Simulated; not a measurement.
# MoS: geometry relaxation (part 1 of 4)

MoS (Pm-3m, 2 atoms in the cell), computed with DFT r2SCAN+U, scalar-relativistic, plane waves, PAW, Ueff = 4.38 eV on Mo d, spin-polarised.

The structure was built on a prototype by a generator; it need not be a known phase. Figures and captions count atoms from 1; the log counts them from 0 in places.

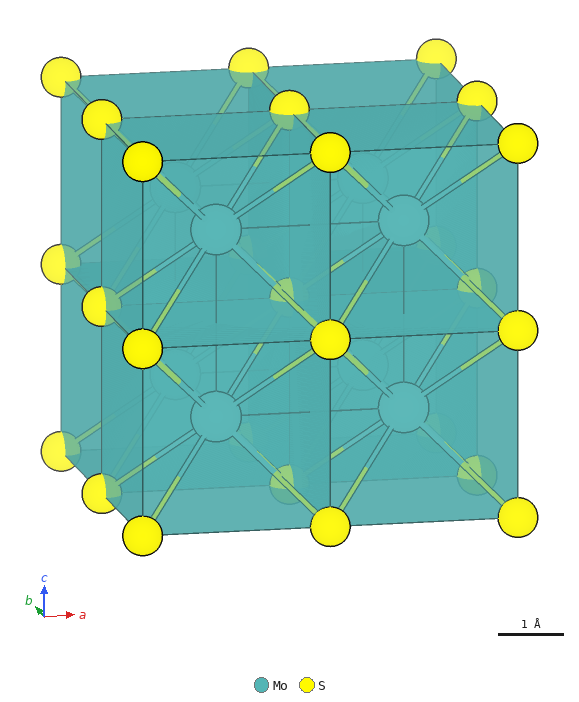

The structure as given in the input (polyhedral view of the cell of the calculation, seen slightly off an axis; polyhedra are completed across the faces of the cell). An atom can appear more than once, as a periodic image.

**Input**
```yaml
crystal:
  lattice:
    - [2.9698356273, 0.0, 0.0]
    - [0.0, 2.9698356273, 0.0]
    - [0.0, 0.0, 2.9698356273]
  atoms:
    - { symbol: Mo, position: [0.0, 0.0, 0.0], spin: 1.63 }
    - { symbol: S, position: [0.5, 0.5, 0.5], spin: -0.2 }
basis:
  ecutwfc: 500
kpoints:
  mp_grid: { grid: [6, 6, 6] }
hamiltonian:
  xc: r2scan
  hubbard: { sites: [{ species: Mo, l: d, u_eff: 4.38 }] }
scf:
  occupations: { method: gaussian, width: 0.1 }
output:
  forces: true
  stress: true
  eigenvalues: true
  populations: true
magnetization:
  spin_polarized: true
relax:
  adjacent_minimum: "off"
  f_tol: 0.05
  max_steps: 80
  cell: { stress_tol: 0.5 }
```

Machine: 1 thread of Intel Xeon @ 2.50GHz (Skylake/Cascade Lake), 189 GiB of memory available, shared host.

Run as:
```bash
dft run input.yaml --threads 1 --pin off --max-ram 2560MiB --backend cpu --events-out ev --progress --plain --runs-dir out
```

**What the program printed**
```
Mo: projections on atomic orbitals take those of the free atom [Ar 3d10] 4s2 4p6 4d5 5s1, of charge +0.00 (hamiltonian.pseudopotentials.projection_atoms); the dataset's partial waves leave at most 6.0e-6 of an orbital's norm unspanned inside its sphere
S: projections on atomic orbitals take those of the free atom [Ne] 3s2 3p4, of charge +0.00 (hamiltonian.pseudopotentials.projection_atoms); the dataset's partial waves leave at most 1.6e-7 of an orbital's norm unspanned inside its sphere
Engine: dft, x86_64-unknown-linux-gnu
Pseudopotentials: kind: paw
Pseudopotential: Mo, paw, valence charge 14, recommended cutoff 500 eV (meta_gga), Mo.paw
Pseudopotential: S, paw, valence charge 6, recommended cutoff 500 eV (meta_gga), S.paw
Functional definition: r2SCAN
  parameter k0 = 0.174
  parameter k1 = 0.065
  parameter a1 = 4.9479
  exchange = r2scan_x(k0 = k0, k1 = k1, a1 = a1)
  correlation = r2scan_c
Crystal: 2 atoms, lattice volume = 26.194 Å³
Basis set: ecut = 500 eV, 691 PW (Γ), exchange–correlation on 96×96×96 points (64 copies of the dense FFT grid, shifted against one another)
Bands: 15, of which v1, the nominal top of the filled ones, is band 10 counted from 1 (9 counted from 0)
Symmetry: 48 space group operations
Space group: Pm-3m (ITA 221), of the structure as read, at distance tolerance 3.0e-5 Å
Magnetic group: BNS 221.92 (UNI 1594), of the structure as read, at distance tolerance 3.0e-5 Å
k-points: 20 of 216
Non-local potential: Mo, projectors of the file, l = 0: 3, l = 1: 2, l = 2: 2, l = 3: 1
Non-local potential: S, projectors of the file, l = 0: 2, l = 1: 2, l = 2: 2
PAW form: soft (Blöchl's): semilocal exchange-correlation on the pseudo side does not see the compensation charge
PAW frozen core: Mo, regenerated for the run's functional (the file was generated under x = pbe(κ = 0.804, μ = 0.2195149727645171), c = pbe(β = 0.06672455060314922))
PAW frozen core: S, regenerated for the run's functional (the file was generated under x = pbe(κ = 0.804, μ = 0.2195149727645171), c = pbe(β = 0.06672455060314922))
PAW one-centre angular grid: Mo, 590 points (default); XC on 160 Gauss nodes
PAW one-centre angular grid: S, 302 points (default); XC on 160 Gauss nodes
Initial density: superposition of atomic densities (chi_scale 0.1, normalization cell)
Starting moments: Σ|m| = 1.83 μB on 2 of 2 sites
Initial wavefunctions: pseudopotential atomic-orbital guess
Functional: x = r2scan, c = r2scan; τ floored in thin density (d = 2e-4 eV/Å³)
```

The r2SCAN+U cell relaxation behind this (2 atoms in its input) took 62 s on one thread of Intel Xeon at 2.5 GHz (Skylake/Cascade Lake). The machine was shared with other jobs. The program was a development build.
